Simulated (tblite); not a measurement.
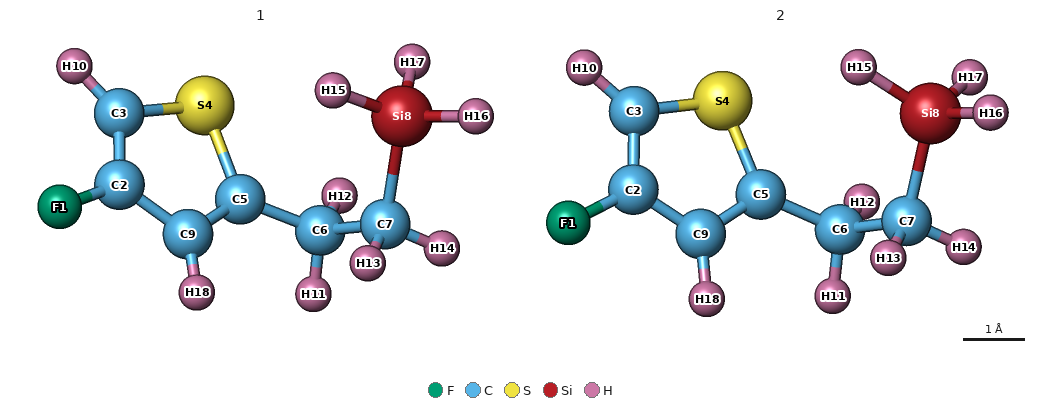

Two geometries of C6H9FSSi, drawn at one scale. One is the start of a relaxation, the other its converged end. Style: ball-and-stick. Shown at a tilt.

Method: tblite 0.8.0, GFN2-xTB geometry optimisation, gas phase. 

Which one is relaxed?

Structure 1 is the relaxed one. Over 113 geometry steps the energy falls by 17.3 kcal/mol. The largest move after the best rigid fit is that of H17, 0.69 Å. Largest moves by element: H 0.69 Å, S 0.43 Å, F 0.41 Å, C 0.22 Å, Si 0.20 Å. Among the contacts that change: C3–S4 1.646 → 1.717 Å, C2–C9 1.356 → 1.413 Å, S4–C5 1.678 → 1.734 Å, F1–C2 1.384 → 1.343 Å. Bond angles that change, for instance: S4–C5–C6 130.4° → 120.6°, S4–C3–H10 130.9° → 121.1°, C3–S4–C5 100.5° → 92.1°. Groups turn about C7–Si8 by about 20°.

Timing: a run of the GFN2-xTB geometry optimisation behind this (18 atoms in its input) took 1.6 s (wall time) on one thread of Arm Neoverse N1, with a peak memory of 0.18 GiB. The host was shared, so the time is rough.
